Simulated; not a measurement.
# Infrared spectrum of CaTiO₃ from first principles

CaTiO₃ (space group Imma, No. 74), with a = 5.346 Å, b = 7.491 Å and c = 5.363 Å. The modes were computed with LDA by linear response (a plane-wave cutoff of 420 eV and 8 × 8 × 8 k-points), at the computed lattice constants. Each line is drawn with a width of 8 cm⁻¹, chosen for the plot; the lines are those of transverse modes, and the longitudinal ones of polar modes lie higher.

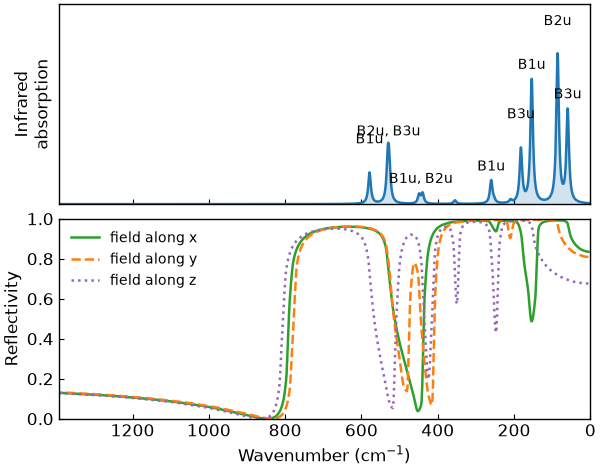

Of the 30 modes at the zone centre three are acoustic. The other 27 lie at 27 frequencies. In the infrared spectrum the B2u mode at 85.8 cm⁻¹ is the strongest. With the field along x more than 80 % of the light is reflected from about 175 to 425 cm⁻¹ and from about 535 to 775 cm⁻¹: reststrahlen bands. The reflectivity treats each mode as an oscillator whose damping is assumed to be 2 % of its frequency.

The structure was drawn up for calculations; no measured crystal of this kind stands behind it.

Measured cost: 4.1 min on 4 threads of AMD EPYC 9R45 (Zen 5), shared host (DFPT phonons, LDA, CaTiO3, 10 atoms, k-mesh 8×8×8, cutoff 420 eV).
